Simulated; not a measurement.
Method: scalar-relativistic Kohn-Sham, PBE, spin-polarised, spherical densities, finite nucleus; computed with the in-house radial solver. The occupation of the 7p shell is varied from Lr⁺ ([Rn] 5f14 7s2) to Lr ([Rn] 5f14 7s2 7p1 (high spin)), with spherical fractional occupations. Wanted, and plotted below: the total energy less the straight line between the end points, and the eigenvalue of 7p↑ (the dashed line is minus the energy to take the whole electron out).

The curve is convex (below the straight line), with the largest deviation among the points computed, −0.48 eV, at 0.5. The end points differ by 4.01 eV, the energy to take the electron out. The eigenvalue, which is the slope of the energy (Janak's theorem), moves from −5.96 eV at 0 to −2.12 eV at 1; for a straight line it would stay constant, and a parabola would sag by an eighth of this change, scaled to a whole electron, 0.48 eV. Convexity is the mark of the delocalisation error, which puts fractional charges too low; for p, d and f shells the spherical spreading of the fraction adds to it.

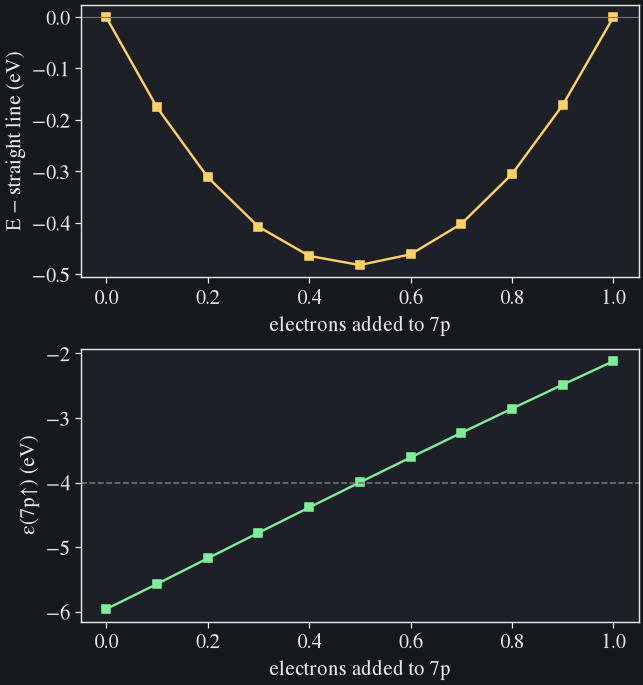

Timing: 11 timed runs behind this needed 0.41 to 0.62 s of wall time each (median 0.56 s), on one thread (processor not recorded).
